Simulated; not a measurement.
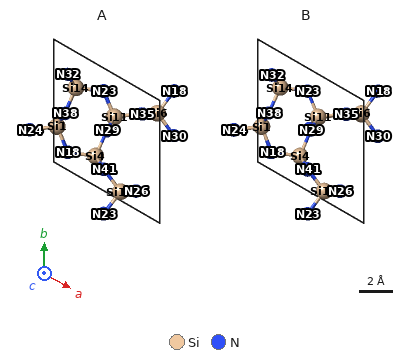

Two geometries of a defect cell of composition Si₁₇N₂₄ (cell charge −1), drawn at one scale. One is the start of a relaxation, the other its converged end. The picture is a ball-and-stick view of the cell of the calculation, reduced to other axes (origin shifted), seen along the c axis. Lengths and directions refer to the drawn axes.

These are results of DFT, PBEsol, PAW, plane waves, not measurements. Set-up: plane-wave cutoff 420 eV; k-point mesh 1 × 1 × 1; mesh shifted by (0.25, 0.25, 0.25); collinear spin; atoms relaxed in a fixed cell; force threshold 0.03 eV/Å; at most 80 steps.

**Which of the two is the end point?**

Structure B is the relaxed one. Over 5 geometry steps the energy falls by 1.428 eV per cell of the calculation. The largest force component goes from 2.8 to 0.019 eV/Å. The atom that moves furthest is an N atom (0.19 Å along [−1 2 0]). By element the largest moves are N 0.19 Å, Si 0.06 Å. The cell stays as it was. Some distances before and after: N–Si 1.779 → 1.665 Å, N–Si 1.775 → 1.693 Å, N–Si 1.739 → 1.664 Å, N–Si 1.689 → 1.751 Å. Among the angles between lasting bonds that change: Si–N–Si 109.9° → 117.8°, Si–N–Si 120.8° → 128.6°, N–Si–N 106.9° → 113.6°. The program noted that the starting moments weren't kept.

Limits of the set-up: the periodic images lie only 7.6 Å apart, so the values are limited by the cell's size; the cell is charged, on a uniform background, and energies carry no finite-size correction.

Timing: the PBEsol relaxation behind this (41 atoms in its input) needed 42 s of wall time on 7 threads of Arm Neoverse V2. Launch command: `dft run in.yaml --threads 7 --pin off --max-ram 13300MiB --runs-dir r --events-out ev --progress --plain`. The host was shared, so the time is rough. The program was a development build.
